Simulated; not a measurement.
System: SnO2 (2H monolayer).

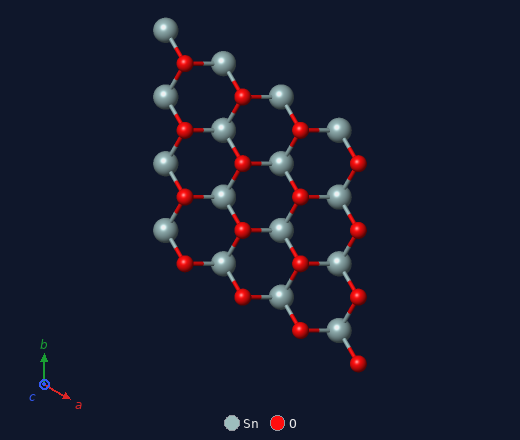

The structure (tin teal, oxygen red). 4×4×1 cells are drawn.

The cell holds 3 atoms: 1 Sn and 2 O. Cell: a = 3.063 Å, b = 3.063 Å, c = 28.100 Å, α = 90.0°, β = 90.0°, γ = 120.0°. Vacuum lies along c.

```xyz
3
Lattice="3.0634 0.0000 0.0000 -1.5317 2.6530 0.0000 0.0000 0.0000 28.1000" Properties=species:S:1:pos:R:3
Sn    0.0000    1.7686   14.0500
O     1.5317    0.8843   15.2710
O     1.5317    0.8843   12.8290
```

The structure was relaxed with PBEsol. The runs that relaxed it are not among those shown.

Gaps computed with an electronic-structure code without a self-energy: PBEsol 0.69 eV, PBEsol+SOC 0.69 eV and r2SCAN 1.11 eV.

Question: Estimate the G0W0@PBEsol gap with 6×6×1 mesh, 442 empty bands, screening to 90 eV, PAW set soft_1 files.

About 2.50 eV: on its mesh the run moves the gap from 0.69 eV by +1.80 eV. Among the scalar-relativistic levels given, r2SCAN is nearest (−1.39 eV). Bands and cutoff are finite, so the gap is not at the basis limit. The miss can reach some tenths of an eV and take either sign; the mesh is an error of its own. The mesh in the plane is coarse for a sheet; gap and any exciton binding can still move on denser ones. The many-body steps are scalar-relativistic: spin-orbit coupling is not in them.

Wall times in the study that this comes from, which may hold more runs than are used here (SnO2, 3 atoms), all on 8 threads of Arm Neoverse V2, shared host:

| run | level | k-mesh | cutoff | empty bands | screening cutoff | frequencies | wall time |
| --- | --- | --- | --- | --- | --- | --- | --- |
| SCF and bands | PBEsol | 9×9×1 | 420 eV | – | – | – | 1.7 s |
| G0W0 | PBEsol | 6×6×1 | 420 eV | 442 | 90 eV | contour deformation | 1.8 min |
| SCF and bands | PBEsol, spin-orbit | 9×9×1 | 420 eV | – | – | – | 9.7 s |
| SCF and bands | r2SCAN | 9×9×1 | 500 eV | – | – | – | 2.7 s |

[Paths, hosts, dates, memory and timing lines, banners, echoed tables and standing remarks are left out of the program output.]

[Logs are printed without paths, hosts, clocks, repeated set-up lines and the standing remarks that a program may print on its own settings, such as how far it seeks lower states.]

[Runs of the session that timed out or met a known fault of the program may be left out.]

[Cells called generated may have been cut or substituted from an entry of the Crystallography Open Database or the Materials Project.]

[Hosts, paths, dates, database ids (printed as entryN), source tags and the programs' standing remarks are cut or masked in the printed files.]
